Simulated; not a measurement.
GeH4BrF: several calculations on one system

### Relaxation

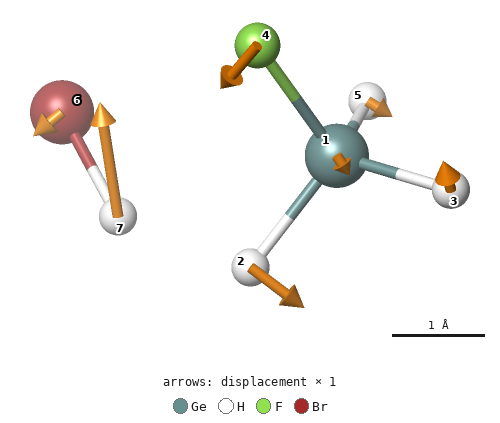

This is a relaxation of GeH$_{4}$BrF. The starting structure is drawn; orange arrows show the displacements, at their true length. The two geometries are superimposed by the best rigid fit.

Style: ball-and-stick. Shown at a tilt.

The run was meant to prepare an end point of a later path (reaction) calculation, from a guessed geometry; whether the relaxed structure still is that end point isn't judged here.

These are results of RKS PBE-D4/def2-SVP, not measurements. Set-up: no spin polarisation; force threshold 0.03 eV/Å; at most 50 steps.

**Which element moves most?**

Hydrogen: up to 1.33 Å, against 0.78 Å for fluorine.

**Describe the change and its energy.**

Over 17 accepted moves (19 points after the start) the energy falls by 0.330 eV. The largest force component goes from 1.2 to 0.016 eV/Å. The line search rejected the trial steps at points 8, 18 of the run, counted from 0. The largest move after the best rigid fit is that of H7, 1.33 Å. Largest moves by element: H 1.33 Å, F 0.78 Å, Br 0.42 Å, Ge 0.27 Å. Some distances before and after: Br6–H7 1.505 → 1.453 Å, Ge1–F4 1.757 → 1.790 Å, Ge1–H2 1.554 → 1.545 Å. Bond angles that change, for instance: H2–Ge1–H5 111.1° → 113.7°, H2–Ge1–H3 110.5° → 112.9°, F4–Ge1–H5 108.3° → 106.0°.

### Relaxation

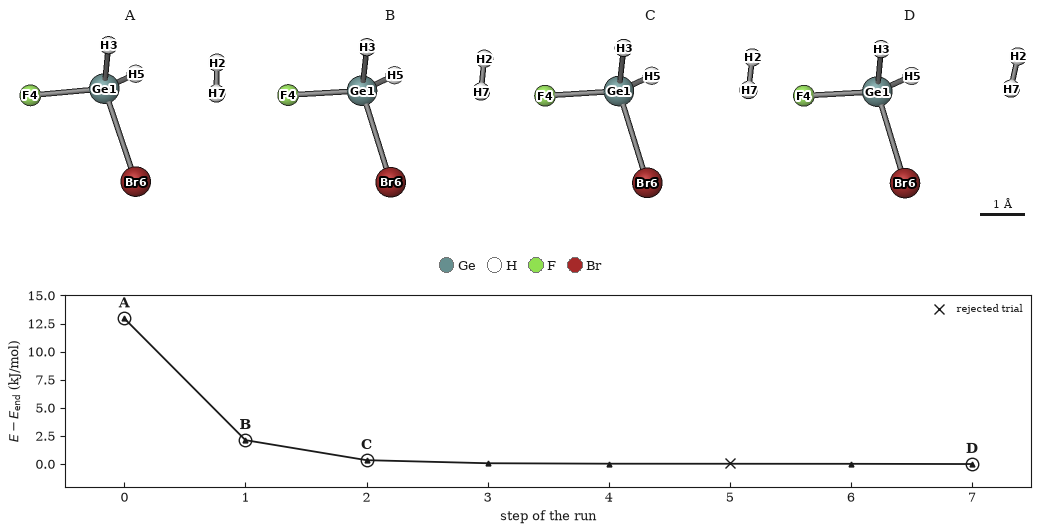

Frames of a relaxation of GeH4BrF, marked on the history of the run. A ball-and-stick model, seen at a tilt.

The run was meant to prepare an end point of a later path (reaction) calculation, from a guessed geometry; whether the relaxed structure still is that end point isn't judged here.

The calculation used an electronic-structure code, RKS PBE-D4/def2-SVP.

Input file:
```yaml
crystal:
  periodic: [false, false, false]
  atoms:
    - { symbol: Ge, position_ang: [-0.492128, 0.226236, -0.281811] }
    - { symbol: H, position_ang: [0.244613, -0.771495, 2.17952] }
    - { symbol: H, position_ang: [0.661611, 1.010995, 0.375108] }
    - { symbol: F, position_ang: [-0.728611, 0.927911, -1.871333] }
    - { symbol: H, position_ang: [-0.323125, -1.294569, -0.486103] }
    - { symbol: Br, position_ang: [-2.501156, 0.612673, 0.929283] }
    - { symbol: H, position_ang: [-0.443804, -0.594349, 2.307136] }
basis:
  gaussian: { orbitals: def2-SVP }
hamiltonian:
  xc: pbe
  dispersion: d4
relax:
  f_tol: 0.03
  max_steps: 50
```

Run as
```bash
dft run input.yaml --threads 2 --pin off --max-ram 3072MiB --backend cpu --events-out ev --progress --plain --runs-dir out
```

### Describe the path.

The atom that moves furthest after the best rigid fit is H2 (0.51 Å). By element the largest moves are H 0.51 Å, Br 0.25 Å, Ge 0.18 Å, F 0.18 Å. Some distances before and after: Ge1–Br6 2.377 → 2.315 Å, H2–H7 0.722 → 0.770 Å. The energy falls by 13.0 kJ/mol in 6 accepted moves (7 points after the start). Largest force component: 1.8 eV/Å at the start, 0.01 eV/Å at the end. The line search rejected the trial step at point 5 of the run, counted from 0. The run took 7.3 s on 2 threads of Intel(R) Xeon(R) 6975P-C (Granite Rapids), with other jobs on the host, peak memory 0.16 GiB. From step 0 to 1: H2 moves most (0.19 Å), energy −10.8 kJ/mol. From step 1 to 2: H2 moves most (0.19 Å), energy −1.78 kJ/mol. From step 2 to 7: H2 moves most (0.13 Å), energy −0.34 kJ/mol.

```json
{"step": "0", "E − E(0), kJ/mol": "0.00", "largest force component, eV/Å": "1.8437", "note": ""}
{"step": "1", "E − E(0), kJ/mol": "-10.83", "largest force component, eV/Å": "0.0615", "note": ""}
{"step": "2", "E − E(0), kJ/mol": "-12.61", "largest force component, eV/Å": "0.1564", "note": ""}
{"step": "3", "E − E(0), kJ/mol": "-12.88", "largest force component, eV/Å": "0.0669", "note": ""}
{"step": "4", "E − E(0), kJ/mol": "-12.92", "largest force component, eV/Å": "0.0345", "note": ""}
{"step": "5", "E − E(0), kJ/mol": "-12.88", "largest force component, eV/Å": "0.1518", "note": "rejected"}
{"step": "6", "E − E(0), kJ/mol": "-12.94", "largest force component, eV/Å": "0.0205", "note": ""}
{"step": "7", "E − E(0), kJ/mol": "-12.95", "largest force component, eV/Å": "0.0101", "note": ""}
```

Limits of the set-up: the start holds two separate molecules, 2.6 Å apart at their closest, whose relative position is a soft coordinate.

### Path

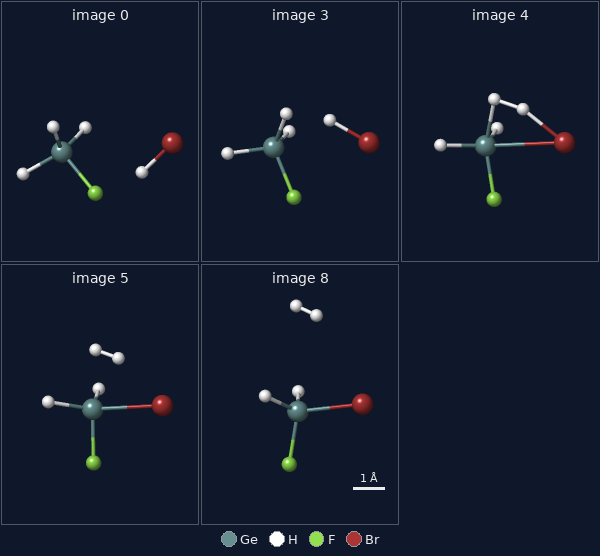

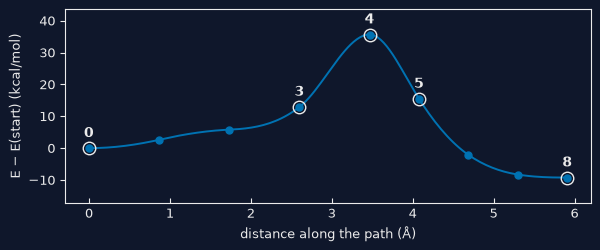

A search for the minimum-energy path of GeH4BrF by the nudged elastic band. Images are numbered from 0 (start) to 8 (end). Style: ball-and-stick. Shown at a tilt.

The calculation used an electronic-structure code, RKS PBE-D4/def2-SVP. Settings: 7 movable images; climbing image; force threshold 0.03 eV/Å; iteration limit 60; starting path through a guess of the saddle point.

Question: What happens along the path, and what is the barrier?

Answer: Forward barrier 35.7 kcal/mol, backward barrier 44.9 kcal/mol, with image 4 at the top; the reaction energy is −9.2 kcal/mol. Breaking: Br–H (1.45 → 3.28 Å), Ge–H (1.54 → 3.43 Å). Forming: Br–Ge (3.98 → 2.31 Å), H–H (3.23 → 0.77 Å). The band converged in 16 iterations, with a climbing image at the top.
